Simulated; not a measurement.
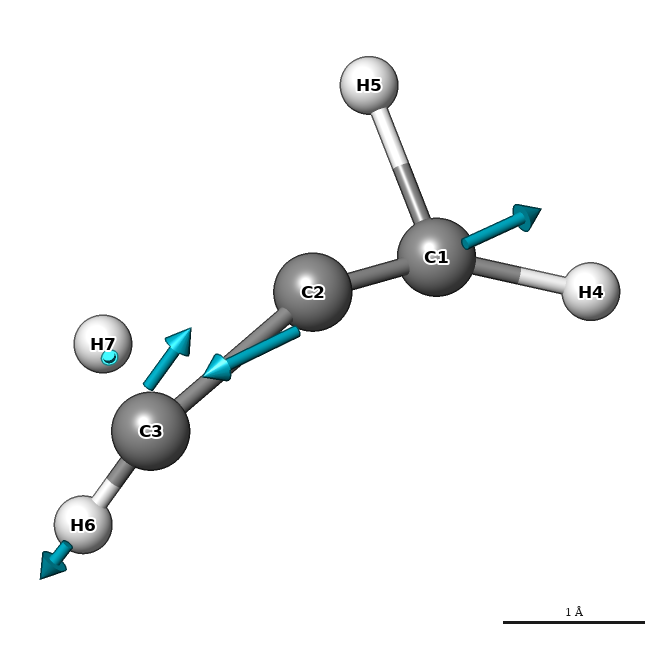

Arrows show the forces on the atoms, 0.02 Å of arrow for 1 eV/Å; forces under a tenth of the largest aren't drawn. Level of theory: RHF/6-31G*.

On which atom is the force largest, and how large is it?

On C2: 42.45 eV/Å.

Along which bond is the force strongest?

C1–C2, now 1.059 Å: the forces push its atoms apart, so a first step downhill lengthens it.

List the force components in the frame of the picture (x right, y up, z towards the viewer), in eV/Å.

| atom | Fx | Fy | Fz |
| --- | --- | --- | --- |
| C1 | 27.42 | 12.65 | −16.72 |
| C2 | −33.74 | −16.38 | 19.89 |
| C3 | 15.49 | 21.34 | 8.10 |
| H4 | −2.39 | 0.57 | 0.33 |
| H5 | 2.09 | −3.11 | −0.34 |
| H6 | −10.02 | −12.73 | −6.21 |
| H7 | 1.16 | −2.34 | −5.04 |
